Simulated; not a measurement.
## What a change does: single-point calculation on AlNH₂BrCl

System: AlNH₂BrCl.
Method of run A: RKS PBE0-D4/def2-TZVPP.

The geometry comes from this level: PBE0-D4/def2-TZVP. Text and figures count atoms from 1; the logs count them from 0 in places.

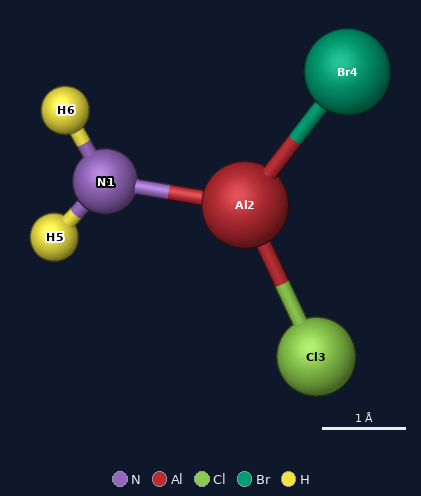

The structure as given in the input (ball-and-stick view, seen at a tilt; atoms are numbered from 1 in the order of the input). Sticks mark near contacts.

Input, run A:
```yaml
crystal:
  periodic: [false, false, false]
  atoms:
    - {symbol: N, position_ang: [-0.060198, 1.030306, -0.052287]}
    - {symbol: Al, position_ang: [0.078081, -0.708395, 0.049241]}
    - {symbol: Cl, position_ang: [1.403943, -1.566664, 1.407072]}
    - {symbol: Br, position_ang: [-1.168974, -2.010925, -1.279060]}
    - {symbol: H, position_ang: [0.466841, 1.676676, 0.511361]}
    - {symbol: H, position_ang: [-0.677492, 1.514902, -0.682427]}
basis:
  gaussian: {orbitals: def2-TZVPP}
hamiltonian: {xc: pbe0, dispersion: d4}
output: {orbitals: {seedname: orbitals}}
```

Hardware: 2 CPU threads, shared host.

Output (run A):
```
Functional definition: PBE0
  parameter a = 0.25
  parameter kappa = 0.804
  parameter beta = 0.06672455060314922
  exchange = (1 - a)*pbe_x(kappa = kappa, mu = beta*pi^2/3) + a*exact_x
  correlation = pbe_c(beta = beta)
1311 factors; their error is unknown
mean field evaluation 1: about -90670.0465 eV, gradient 6.3e1 eV
mean field evaluation 2: about -90654.2577 eV, gradient 9.6e1 eV
mean field evaluation 4: about -90677.3058 eV, gradient 4.9e0 eV
mean field evaluation 8: about -90677.8245 eV, gradient 4.3e-1 eV
mean field evaluation 16: about -90677.8247 eV, gradient 5.8e-5 eV
mean field -90677.82471345 eV, -3332.3485945822 hartree, gradient 5.8e-5 eV, S^2 0.000000; 0 other end points of the search recorded, 0 dependent functions left out
reference -90677.82474235 eV, -3332.3485956442 hartree; 37, 37 occupied and 154, 154 virtual orbitals, 1311 factors
Total energy: -90677.95814620 eV, -3332.3534981453 hartree
```

The input of run B differs as follows (lines with − go, lines with + come):
```diff
-  gaussian: {orbitals: def2-TZVPP}
+  gaussian: {orbitals: def2-SVP}
```

How does run B compare with run A?

The total energy of run B is 393.3 kcal/mol higher, which measures the change of settings and not a stability. The HOMO goes from −8.01 to −7.83 eV. The LUMO goes from −0.70 to −0.44 eV. The basis functions go from 191 to 92.

Output (run B):
```
Functional definition: PBE0
  parameter a = 0.25
  parameter kappa = 0.804
  parameter beta = 0.06672455060314922
  exchange = (1 - a)*pbe_x(kappa = kappa, mu = beta*pi^2/3) + a*exact_x
  correlation = pbe_c(beta = beta)
867 factors; integrals over basis functions are off by at most 7.8e-4 eV
mean field evaluation 1: about -90654.7688 eV, gradient 5.4e1 eV
mean field evaluation 2: about -90641.6776 eV, gradient 8.6e1 eV
mean field evaluation 4: about -90660.6743 eV, gradient 3.5e0 eV
mean field evaluation 8: about -90660.7695 eV, gradient 1.2e-1 eV
mean field evaluation 16: about -90660.7695 eV, gradient 6.8e-5 eV
mean field -90660.76954640 eV, -3331.7218287536 hartree, gradient 6.8e-5 eV, S^2 0.000000; 0 other end points of the search recorded, 0 dependent functions left out
reference -90660.76957158 eV, -3331.7218296789 hartree; 37, 37 occupied and 55, 55 virtual orbitals, 867 factors
Total energy: -90660.90297543 eV, -3331.7267321800 hartree
```

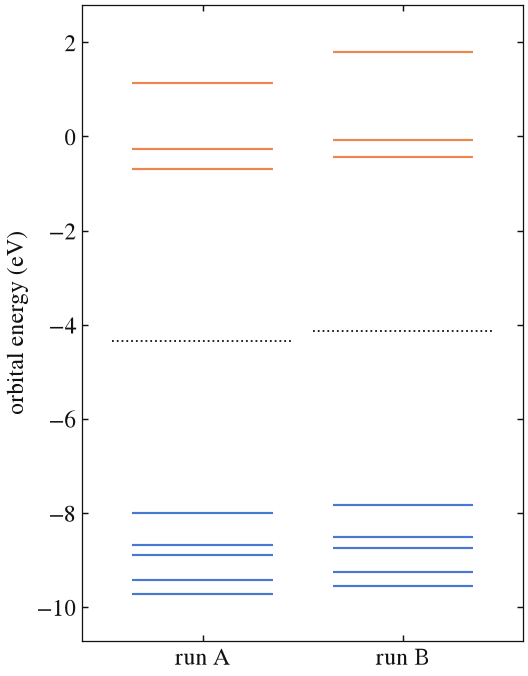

The five highest filled and three lowest empty orbital energies of the two runs; the dotted lines part filled from empty levels. The HOMO–LUMO gap is 7.31 eV in run A and 7.38 eV in run B.

The two runs side by side:

| quantity | run A | run B |
| --- | --- | --- |
| outcome | converged | converged |
| total energy (hartree) | −3332.353498 | −3331.726732 |
| HOMO (eV) | −8.01 | −7.83 |
| LUMO (eV) | −0.70 | −0.44 |
| basis functions | 191 | 92 |
| wall time (shared host) | 2.9 s | 1.4 s |
